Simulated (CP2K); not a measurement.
# Cyclopentenone: bond lengths and angles

Cyclopentenone (C₅H₆O), its geometry optimised with PBE in CP2K. Hydrogen atoms carry no label.

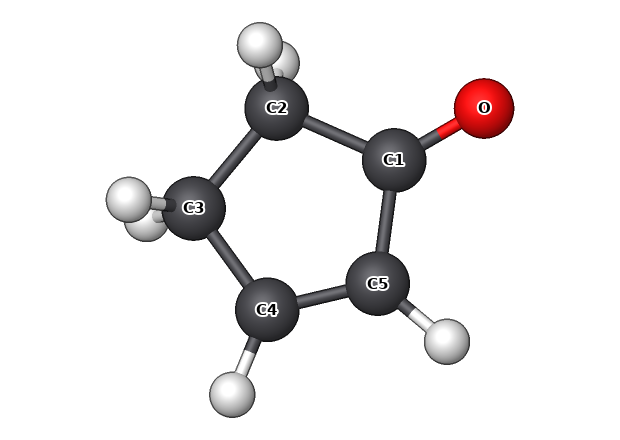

All atoms other than hydrogen lie in one plane, to within 0.01 Å. Among the bonds without hydrogen the shortest is an O–C bond with 1.228 Å, the longest a C–C bond with 1.539 Å. As a rule a carbon–carbon single bond measures about 1.54 Å, a double bond 1.34 Å and a triple bond 1.20 Å, so the lengths tell the bonds apart.

```
 bond  length (Å)
 O–C1       1.228
C1–C2       1.539
C1–C5       1.480
C2–C3       1.538
C3–C4       1.506
C4–C5       1.347
```

| angle | degrees |
| --- | --- |
| O–C1–C2 | 125.9 |
| O–C1–C5 | 127.1 |
| C2–C1–C5 | 107.0 |
| C1–C2–C3 | 105.4 |
| C2–C3–C4 | 104.3 |
| C3–C4–C5 | 113.2 |
| C1–C5–C4 | 110.2 |

The run (CP2K, relaxation, PBE, C5H6O, 12 atoms, basis TZV2P-MOLOPT) took 2.3 min on 2 threads of Arm Neoverse V2, shared host.
